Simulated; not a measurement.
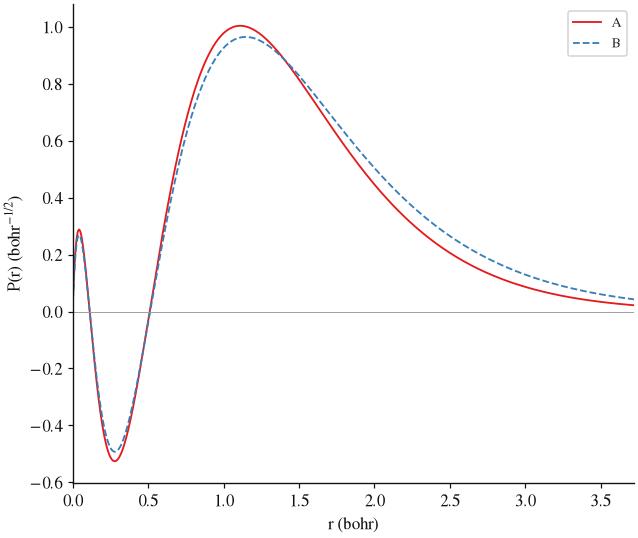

Two charge states of argon were computed: Ar²⁺ in [Ne] 3s2 3p4 (both spins equally filled); Ar⁴⁺ in [Ne] 3s2 3p2 (both spins equally filled). Theory: scalar-relativistic Kohn-Sham, BLYP, spin-polarised, spherical densities, finite nucleus (computed with the in-house radial solver).

The plot shows P(r) = r R(r) of the 3s up orbital in both runs (large components where relativistic).

Question: Assign A and B.

Answer: A is Ar⁴⁺ in [Ne] 3s2 3p2 (both spins equally filled) (⟨r⟩ = 1.25 bohr, eigenvalue −81.5 eV); B is Ar²⁺ in [Ne] 3s2 3p4 (both spins equally filled) (⟨r⟩ = 1.33 bohr, eigenvalue −50.4 eV). Fewer electrons screen less, so the orbital shrinks.

Time and hardware: two timed runs behind this took 0.18 s of wall time each, on one thread (processor not recorded).
